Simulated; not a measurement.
# C4H8Cl2 (SMILES CCC(Cl)CCl) at 5 levels

Aim: a comparison of 5 runs (HF/STO-3G, HF/3-21G, PBE0/def2-SVP, PBE/aug-cc-pVDZ, MP2/def2-SVPD) of C4H8Cl2. 

The results are computed with an electronic-structure code.

7 further runs of the same task are left out: 2 for a known fault of the program, 2 that didn't finish, 3 set aside as unsound or not needed. Runs told in other sessions of the task aren't counted.

## 1. The system as given

C4H8Cl2 has 14 atoms, charge 0, and is taken as a singlet. SMILES: `CCC(Cl)CCl`. The shape is that of a PBE0-D4/def2-TZVP optimisation. This is one conformer, not always the lowest.

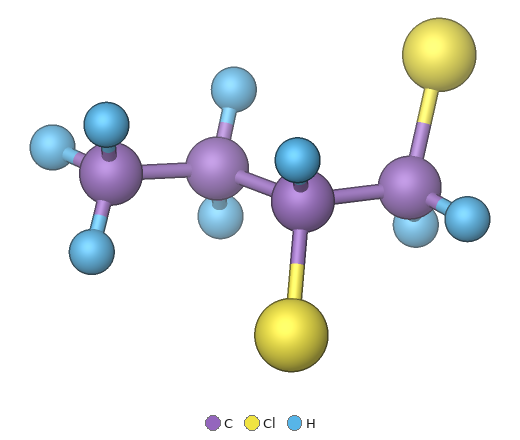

The structure, seen from a chosen angle (carbon purple, chlorine yellow, hydrogen blue).

## 2. Energy and gradient at HF/STO-3G (run 1)

File molecule.yaml:

```yaml
crystal:
  periodic: [false, false, false]
  atoms:
    - {symbol: C, position_ang: [-1.929300, 0.107450, 0.342320]}
    - {symbol: C, position_ang: [-0.522780, 0.571810, 0.016290]}
    - {symbol: C, position_ang: [0.485400, -0.551970, -0.082940]}
    - {symbol: Cl, position_ang: [0.100560, -1.621490, -1.478900]}
    - {symbol: C, position_ang: [1.911460, -0.090770, -0.295280]}
    - {symbol: Cl, position_ang: [2.519050, 0.775150, 1.141160]}
    - {symbol: H, position_ang: [-2.605720, 0.959520, 0.429820]}
    - {symbol: H, position_ang: [-1.953380, -0.434840, 1.291410]}
    - {symbol: H, position_ang: [-2.318500, -0.554400, -0.433290]}
    - {symbol: H, position_ang: [-0.510490, 1.133660, -0.923430]}
    - {symbol: H, position_ang: [-0.163860, 1.250510, 0.796450]}
    - {symbol: H, position_ang: [0.435480, -1.196100, 0.797050]}
    - {symbol: H, position_ang: [2.572600, -0.938890, -0.457600]}
    - {symbol: H, position_ang: [1.979500, 0.590360, -1.143080]}
basis:
  gaussian:
    orbitals: STO-3G
hamiltonian:
  xc: hf
accuracy: high
output: {forces: true, orbitals: {seedname: orbitals}}
```

Started as:

```bash
$ dft run molecule.yaml --threads 4 --pin off --max-ram 12180MiB --events-out events.jsonl --progress --plain --runs-dir runs
```

The log of the run (excerpt; [...] marks lines left out):

```text
Warning: RAYON_NUM_THREADS=4 ignored (pool sized by the plan → 4); use --threads N
Functional definition: HF
  name "HF"
[...]
1012 factors; integrals over basis functions are off by at most 1.2e-8 eV
[...]
mean field -28938.28364634 eV, -1063.4623089299 hartree, gradient 1.1e-8 eV, S^2 0.000000; 0 other end points of the search recorded, 0 dependent functions left out
[...]
reference -28938.28364634 eV, -1063.4623089299 hartree; 33, 33 occupied and 13, 13 virtual orbitals, 1012 factors
Total energy: -28938.28364634 eV, -1063.4623089299 hartree
Atom 0 at    -1.929300     0.107450     0.342320 Å, force    -1.214693    -0.469500     0.353332 eV/Å
Atom 1 at    -0.522780     0.571810     0.016290 Å, force     0.195007     1.732572    -0.119528 eV/Å
Atom 2 at     0.485400    -0.551970    -0.082940 Å, force    -0.276352    -1.190251     0.568482 eV/Å
Atom 3 at     0.100560    -1.621490    -1.478900 Å, force    -0.291832    -0.642541    -0.807071 eV/Å
Atom 4 at     1.911460    -0.090770    -0.295280 Å, force     0.947313     0.187509    -0.724095 eV/Å
Atom 5 at     2.519050     0.775150     1.141160 Å, force     0.414660     0.560143     0.889061 eV/Å
Atom 6 at    -2.605720     0.959520     0.429820 Å, force     0.229025    -0.153204    -0.054621 eV/Å
Atom 7 at    -1.953380    -0.434840     1.291410 Å, force     0.058964     0.161337    -0.277825 eV/Å
Atom 8 at    -2.318500    -0.554400    -0.433290 Å, force     0.136741     0.169009     0.161585 eV/Å
Atom 9 at    -0.510490     1.133660    -0.923430 Å, force    -0.087633    -0.151082     0.256987 eV/Å
Atom 10 at    -0.163860     1.250510     0.796450 Å, force    -0.164689    -0.143547    -0.157456 eV/Å
Atom 11 at     0.435480    -1.196100     0.797050 Å, force     0.016713     0.078540     0.075519 eV/Å
Atom 12 at     2.572600    -0.938890    -0.457600 Å, force     0.019093    -0.086614    -0.099148 eV/Å
Atom 13 at     1.979500     0.590360    -1.143080 Å, force     0.017683    -0.052370    -0.065223 eV/Å
Dipole moment:    -0.118166     0.098950     0.012837 e Å
```

Wall time 0.68 s (4 threads of Arm Neoverse V1, shared host); peak memory 0.12 GiB.

## 3. Energy and forces at HF/3-21G (run 2)

File run.yaml:

```yaml
basis:
  gaussian:
    orbitals: 3-21G.json
crystal:
  periodic: [false, false, false]
  atoms:
    - {symbol: C, position_ang: [-1.929300, 0.107450, 0.342320]}
    - {symbol: C, position_ang: [-0.522780, 0.571810, 0.016290]}
    - {symbol: C, position_ang: [0.485400, -0.551970, -0.082940]}
    - {symbol: Cl, position_ang: [0.100560, -1.621490, -1.478900]}
    - {symbol: C, position_ang: [1.911460, -0.090770, -0.295280]}
    - {symbol: Cl, position_ang: [2.519050, 0.775150, 1.141160]}
    - {symbol: H, position_ang: [-2.605720, 0.959520, 0.429820]}
    - {symbol: H, position_ang: [-1.953380, -0.434840, 1.291410]}
    - {symbol: H, position_ang: [-2.318500, -0.554400, -0.433290]}
    - {symbol: H, position_ang: [-0.510490, 1.133660, -0.923430]}
    - {symbol: H, position_ang: [-0.163860, 1.250510, 0.796450]}
    - {symbol: H, position_ang: [0.435480, -1.196100, 0.797050]}
    - {symbol: H, position_ang: [2.572600, -0.938890, -0.457600]}
    - {symbol: H, position_ang: [1.979500, 0.590360, -1.143080]}
magnetization:
  spin_polarized: false
  initial_magnetization: 0
accuracy: high
output: {forces: true, orbitals: {seedname: orbitals}}
hamiltonian:
  xc: hf
```

The basis set 3-21G is read from a file made from the Basis Set Exchange's data (not shown).

Started as:

```bash
$ dft run run.yaml --threads 4 --pin off --max-ram 12180MiB --events-out events.jsonl --progress --plain --runs-dir runs
```

The log of the run (excerpt; [...] marks lines left out):

```text
Warning: RAYON_NUM_THREADS=4 ignored (pool sized by the plan → 4); use --threads N
[... 2 set-up lines as earlier in the session ...]
[...]
1937 factors; integrals over basis functions are off by at most 7.3e-9 eV
[...]
mean field -29112.51732906 eV, -1069.8652786700 hartree, gradient 2.0e-8 eV, S^2 0.000000; 0 other end points of the search recorded, 0 dependent functions left out
[...]
reference -29112.51732906 eV, -1069.8652786700 hartree; 33, 33 occupied and 45, 45 virtual orbitals, 1937 factors
Total energy: -29112.51732906 eV, -1069.8652786700 hartree
Atom 0 at    -1.929300     0.107450     0.342320 Å, force    -0.798407    -0.352375     0.168484 eV/Å
Atom 1 at    -0.522780     0.571810     0.016290 Å, force     0.509795     1.008986    -0.185096 eV/Å
Atom 2 at     0.485400    -0.551970    -0.082940 Å, force     0.348194     0.221858     1.948539 eV/Å
Atom 3 at     0.100560    -1.621490    -1.478900 Å, force    -0.450152    -1.122169    -1.534229 eV/Å
Atom 4 at     1.911460    -0.090770    -0.295280 Å, force    -0.142472    -0.884556    -2.173593 eV/Å
Atom 5 at     2.519050     0.775150     1.141160 Å, force     0.734588     1.000580     1.685986 eV/Å
Atom 6 at    -2.605720     0.959520     0.429820 Å, force     0.202156    -0.199801    -0.034020 eV/Å
Atom 7 at    -1.953380    -0.434840     1.291410 Å, force     0.027722     0.156500    -0.239373 eV/Å
Atom 8 at    -2.318500    -0.554400    -0.433290 Å, force     0.122760     0.207077     0.217854 eV/Å
Atom 9 at    -0.510490     1.133660    -0.923430 Å, force    -0.056134    -0.199345     0.284780 eV/Å
Atom 10 at    -0.163860     1.250510     0.796450 Å, force    -0.196363    -0.224710    -0.229421 eV/Å
Atom 11 at     0.435480    -1.196100     0.797050 Å, force     0.027360     0.323773    -0.381382 eV/Å
Atom 12 at     2.572600    -0.938890    -0.457600 Å, force    -0.280933     0.362040     0.095015 eV/Å
Atom 13 at     1.979500     0.590360    -1.143080 Å, force    -0.048115    -0.297857     0.376458 eV/Å
Dipole moment:    -0.144397     0.108517     0.014812 e Å
```

Run time: 1.1 s. Hardware: 4 threads of Arm Neoverse V1, shared host; peak memory 0.25 GiB.

## 4. Energy and forces at PBE0/def2-SVP (run 3)

File job.yaml:

```yaml
crystal:
  periodic: [false, false, false]
  atoms:
    - symbol: C
      position_ang: [-1.929300, 0.107450, 0.342320]
    - symbol: C
      position_ang: [-0.522780, 0.571810, 0.016290]
    - symbol: C
      position_ang: [0.485400, -0.551970, -0.082940]
    - symbol: Cl
      position_ang: [0.100560, -1.621490, -1.478900]
    - symbol: C
      position_ang: [1.911460, -0.090770, -0.295280]
    - symbol: Cl
      position_ang: [2.519050, 0.775150, 1.141160]
    - symbol: H
      position_ang: [-2.605720, 0.959520, 0.429820]
    - symbol: H
      position_ang: [-1.953380, -0.434840, 1.291410]
    - symbol: H
      position_ang: [-2.318500, -0.554400, -0.433290]
    - symbol: H
      position_ang: [-0.510490, 1.133660, -0.923430]
    - symbol: H
      position_ang: [-0.163860, 1.250510, 0.796450]
    - symbol: H
      position_ang: [0.435480, -1.196100, 0.797050]
    - symbol: H
      position_ang: [2.572600, -0.938890, -0.457600]
    - symbol: H
      position_ang: [1.979500, 0.590360, -1.143080]
basis:
  gaussian: {orbitals: def2-SVP}
magnetization: {spin_polarized: false, initial_magnetization: 0}
hamiltonian: {xc: pbe0}
accuracy: high
output: {forces: true, orbitals: {seedname: orbitals}}
```

Started as:

```bash
$ dft run job.yaml --threads 4 --pin off --max-ram 12180MiB --events-out events.jsonl --progress --plain --runs-dir runs
```

The log of the run (excerpt; [...] marks lines left out):

```text
Warning: RAYON_NUM_THREADS=4 ignored (pool sized by the plan → 4); use --threads N
Functional definition: PBE0
  name "PBE0"
[...]
3207 factors; integrals over basis functions are off by at most 9.1e-9 eV
[...]
mean field -29300.00297582 eV, -1076.7552491060 hartree, gradient 4.9e-8 eV, S^2 0.000000; 0 other end points of the search recorded, 0 dependent functions left out
[...]
reference -29300.00297824 eV, -1076.7552491950 hartree; 33, 33 occupied and 99, 99 virtual orbitals, 3207 factors
Total energy: -29300.00297824 eV, -1076.7552491950 hartree
Atom 0 at    -1.929300     0.107450     0.342320 Å, force     0.194335     0.111349    -0.037859 eV/Å
Atom 1 at    -0.522780     0.571810     0.016290 Å, force    -0.160279    -0.246930     0.085283 eV/Å
Atom 2 at     0.485400    -0.551970    -0.082940 Å, force     0.036856     0.144164    -0.240239 eV/Å
Atom 3 at     0.100560    -1.621490    -1.478900 Å, force    -0.064342    -0.117968    -0.145611 eV/Å
Atom 4 at     1.911460    -0.090770    -0.295280 Å, force    -0.098953     0.069401     0.296075 eV/Å
Atom 5 at     2.519050     0.775150     1.141160 Å, force     0.063921     0.089571     0.127020 eV/Å
Atom 6 at    -2.605720     0.959520     0.429820 Å, force    -0.195361     0.219889     0.025780 eV/Å
Atom 7 at    -1.953380    -0.434840     1.291410 Å, force    -0.022802    -0.141936     0.245360 eV/Å
Atom 8 at    -2.318500    -0.554400    -0.433290 Å, force    -0.091975    -0.187115    -0.212437 eV/Å
Atom 9 at    -0.510490     1.133660    -0.923430 Å, force     0.015314     0.148791    -0.240532 eV/Å
Atom 10 at    -0.163860     1.250510     0.796450 Å, force     0.112622     0.173773     0.192301 eV/Å
Atom 11 at     0.435480    -1.196100     0.797050 Å, force     0.010813    -0.159267     0.270099 eV/Å
Atom 12 at     2.572600    -0.938890    -0.457600 Å, force     0.181556    -0.267859    -0.084816 eV/Å
Atom 13 at     1.979500     0.590360    -1.143080 Å, force     0.018296     0.164136    -0.280424 eV/Å
Dipole moment:    -0.087329     0.069007     0.006876 e Å
```

Wall time 8.4 s (4 threads of Arm Neoverse V1, shared host); peak memory 0.71 GiB.

Run 4 isn't shown in full; the table further down has it.

## 5. Energy and gradient at MP2/def2-SVPD (run 5)

File run.yaml:

```yaml
crystal:
  periodic: [false, false, false]
  atoms:
    - symbol: C
      position_ang: [-1.929300, 0.107450, 0.342320]
    - symbol: C
      position_ang: [-0.522780, 0.571810, 0.016290]
    - symbol: C
      position_ang: [0.485400, -0.551970, -0.082940]
    - symbol: Cl
      position_ang: [0.100560, -1.621490, -1.478900]
    - symbol: C
      position_ang: [1.911460, -0.090770, -0.295280]
    - symbol: Cl
      position_ang: [2.519050, 0.775150, 1.141160]
    - symbol: H
      position_ang: [-2.605720, 0.959520, 0.429820]
    - symbol: H
      position_ang: [-1.953380, -0.434840, 1.291410]
    - symbol: H
      position_ang: [-2.318500, -0.554400, -0.433290]
    - symbol: H
      position_ang: [-0.510490, 1.133660, -0.923430]
    - symbol: H
      position_ang: [-0.163860, 1.250510, 0.796450]
    - symbol: H
      position_ang: [0.435480, -1.196100, 0.797050]
    - symbol: H
      position_ang: [2.572600, -0.938890, -0.457600]
    - symbol: H
      position_ang: [1.979500, 0.590360, -1.143080]
basis:
  gaussian: {orbitals: def2-SVPD}
correlation: {method: mp2, frozen_orbitals: {C: 1, Cl: 5, H: 0}}
accuracy: high
output: {forces: true, orbitals: {seedname: orbitals}}
```

Started as:

```bash
$ dft run run.yaml --threads 4 --pin off --max-ram 12180MiB --events-out events.jsonl --progress --plain --runs-dir runs
```

The log of the run (excerpt; [...] marks lines left out):

```text
Warning: RAYON_NUM_THREADS=4 ignored (pool sized by the plan → 4); use --threads N
[... 2 set-up lines as earlier in the session ...]
[...]
3954 factors; integrals over basis functions are off by at most 3.8e-9 eV
[...]
mean field -29245.55432440 eV, -1074.7542980732 hartree, gradient 1.6e-8 eV, S^2 0.000000; 0 other end points of the search recorded, 0 dependent functions left out
14 core orbitals not correlated: weight in the atoms' cores, before any rotation towards them, 1.000 or more for the frozen orbitals, at most 0.000 for the correlated occupied ones
reference -29245.55432440 eV, -1074.7542980732 hartree; 19, 19 occupied and 165, 165 virtual orbitals, 3954 factors
second order -24.32655112 eV of doubles, -0.00000000 eV of singles
[...]
Total energy: -29269.88087553 eV, -1075.6482823379 hartree
Atom 0 at    -1.929300     0.107450     0.342320 Å, force    -0.043802    -0.031799     0.010531 eV/Å
[...]
Atom 4 at     1.911460    -0.090770    -0.295280 Å, force    -0.043065     0.010159    -0.002615 eV/Å
Atom 5 at     2.519050     0.775150     1.141160 Å, force     0.108901     0.169609     0.300966 eV/Å
Atom 6 at    -2.605720     0.959520     0.429820 Å, force    -0.133738     0.183760     0.015854 eV/Å
Atom 7 at    -1.953380    -0.434840     1.291410 Å, force     0.015997    -0.108556     0.203518 eV/Å
Atom 8 at    -2.318500    -0.554400    -0.433290 Å, force    -0.080261    -0.130373    -0.174483 eV/Å
Atom 9 at    -0.510490     1.133660    -0.923430 Å, force     0.006075     0.109258    -0.223864 eV/Å
Atom 10 at    -0.163860     1.250510     0.796450 Å, force     0.055039     0.149374     0.166856 eV/Å
Atom 11 at     0.435480    -1.196100     0.797050 Å, force    -0.006490    -0.151787     0.252281 eV/Å
Atom 12 at     2.572600    -0.938890    -0.457600 Å, force     0.164845    -0.217119    -0.049955 eV/Å
Atom 13 at     1.979500     0.590360    -1.143080 Å, force     0.001902     0.155260    -0.237934 eV/Å
Dipole moment:    -0.120966     0.089217     0.014806 e Å
```

Run time: 28 s. Hardware: 4 threads of Arm Neoverse V1, shared host; peak memory 1.4 GiB.

## 6. Overview of the runs

```tsv
run	level	frozen core orbitals	energy (Eh)	dipole moment (D)	HOMO energy (eV)	LUMO energy (eV)	wall time
1	HF/STO-3G	–	-1063.462309	0.74	-10.33	8.37	0.68 s
2	HF/3-21G	–	-1069.865279	0.87	-11.88	4.70	1.1 s
3	PBE0/def2-SVP	–	-1076.755249	0.54	-8.36	0.78	8.4 s
4	PBE/aug-cc-pVDZ	–	-1077.081517	0.72	-7.18	-1.00	19 s
5	MP2/def2-SVPD	14	-1075.648282	0.73	-11.90	2.68	28 s
```

## 7. Summary of results

| quantity | value |
| --- | --- |
| run 5: total energy | -1075.64828 Eh |
| run 5: dipole moment (correlated density) | 0.73 D |
| run 5: HOMO energy (Hartree–Fock orbitals) | -11.90 eV |
| run 5: LUMO energy (Hartree–Fock orbitals) | 2.68 eV |
| run 5: HOMO–LUMO gap (Hartree–Fock orbitals) | 14.58 eV |
| run 5: correlation energy (14 core orbitals frozen) | -894.0 mEh |
| run 5: largest force on an atom | 0.362 eV/Å |

**Reading.** The dipole moment (its size) runs from 0.54 D (PBE0/def2-SVP) to 0.87 D (HF/3-21G). The two ends differ in method and basis. Over runs 1, 2, 3, 4 the HOMO–LUMO gap runs from 6.19 eV (PBE/aug-cc-pVDZ) to 18.70 eV (HF/STO-3G). Totals of different functionals can't be ranked against each other. In run 1 the basis is minimal, so the values are rough. All runs together took 57 s, the longest 28 s.
